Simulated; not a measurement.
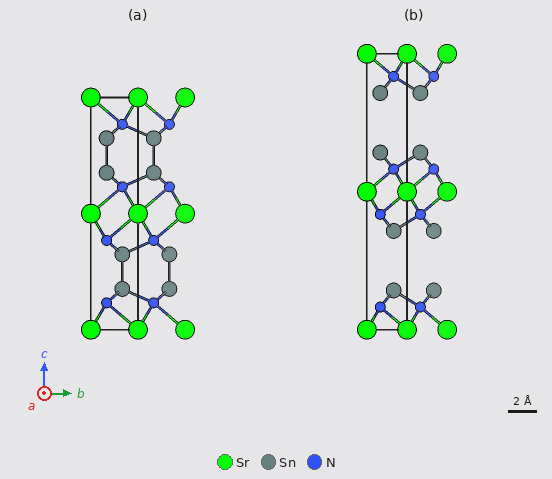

The structure of a crystal of SrSn$_{2}$N$_{2}$ (built on the CaGa2P2-194 type type) before (left) and after (right) a relaxation, at one scale.

The picture is a ball-and-stick view of the cell of the calculation, repeated 1 × 2 × 1 with one cell outlined, seen along the a axis.

Method: DFT, PBEsol, plane waves, PAW. (plane-wave cutoff 420 eV; k-point mesh 6 × 6 × 2; occupations fermi dirac; smearing width 0.03 eV; no spin polarisation; cell and atoms relaxed; force threshold 0.01 eV/Å; at most 120 steps)

Q: Summarise the run.

A: The largest moves relative to the cell, 0.68 Å, are those of Sn and N atoms. Largest moves by element: N 0.68 Å, Sn 0.68 Å. Sr stays in place. The volume changes by −13.8 %, with a = b 4.009 → 3.415 Å (−14.8 %), c 17.117 → 20.340 Å (+18.8 %). Some distances before and after: Sn–Sn 2.552 → 4.388 Å, Sr–Sr 4.009 → 3.415 Å, N–Sr 3.044 → 2.581 Å, N–Sn 2.532 → 2.321 Å. Near contacts open: Sn–Sn (2.55 → 4.39 Å). Among the angles between lasting bonds that change: N–Sn–N 104.7° → 94.7°, Sn–N–Sn 104.7° → 94.7°, Sr–N–Sn 163.4° → 171.6°. The space group stays P6_3/mmc (No. 194). The energy falls by 6.903 eV per cell of the calculation in 14 accepted moves (18 points after the start). The largest force component goes from 4.6 to 0.0014 eV/Å. The pressure goes from −9.50 to 0.01 GPa. The line search rejected the trial step at point 9 of the run, counted from 0. At 3 points the geometry stayed and the basis and grid were re-selected for the new cell (energy shift of 58.3 meV per cell of the calculation at most each time).

Timing: the PBEsol relaxation behind this (10 atoms in its input) took 50 s (wall time) on 4 threads of Arm Neoverse V1, with a peak memory of 0.72 GiB. The command was `dft run input.yaml --threads 4 --pin off --max-ram 4608MiB --backend cpu --events-out ev --progress --plain --runs-dir out`. The host was shared, so the time is rough. The program was a development build.
